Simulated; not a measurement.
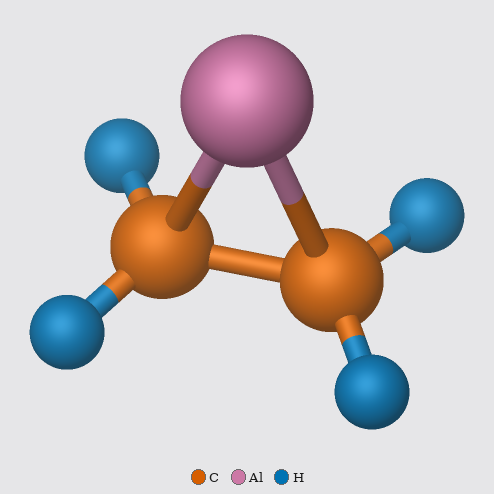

Charge 0, doublet. The computed structure is the end point of a PBE0-D4/def2-TZVP optimisation. No frequency run is at hand to confirm it as a minimum. Method: UKS PBE0-D4/def2-TZVPP.

What is the HOMO energy (Kohn–Sham orbital)?

−4.94 eV.

Estimate the ⟨S²⟩ of the determinant.

0.756.

Give the dispersion correction at this level.

−9.5 kJ/mol.

Cost: the PBE0-D4/def2-TZVPP run behind this (7 atoms in its input) needed 2.5 s (wall time) on 2 threads of AMD EPYC 9R45. The host was shared, and the program was a development build.
